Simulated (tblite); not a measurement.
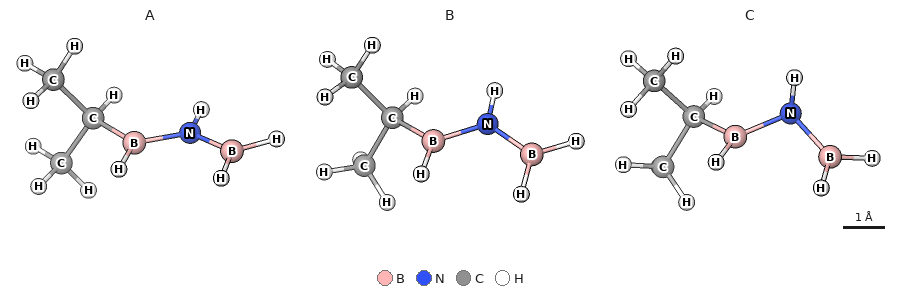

3 geometries from one relaxation of C$_{3}$H$_{11}$B$_{2}$N, in shuffled order. The picture is a ball-and-stick view, seen at a tilt.

These are results of tblite, GFN2-xTB geometry optimisation, gas phase, not measurements. 

Order the frames from highest to lowest energy.

C, B, A. They are steps 0, 23, 94, at +208.0 kJ/mol, +17.7 kJ/mol relative to the last. The energy falls by 208.0 kJ/mol in 94 geometry steps. An H atom moves most after the best rigid fit: 1.54 Å. By element the largest moves are H 1.54 Å, N 0.48 Å, B 0.40 Å, C 0.16 Å. Near-neighbour distances that change, for instance: B–N 1.521 → 1.407 Å, B–N 1.491 → 1.412 Å, C–H 1.127 → 1.087 Å, B–H 1.196 → 1.168 Å. Among the angles between lasting bonds that change: B–N–B 108.3° → 128.4°, N–B–H 126.3° → 118.6°, H–C–H 115.3° → 108.4°. Among other motions, groups turn about C–C by about 45°.

Cost: the GFN2-xTB geometry optimisation behind this (17 atoms in its input) took 0.34 s on one thread of Arm Neoverse V2, with a peak memory of 0.18 GiB. The host was shared with other jobs.
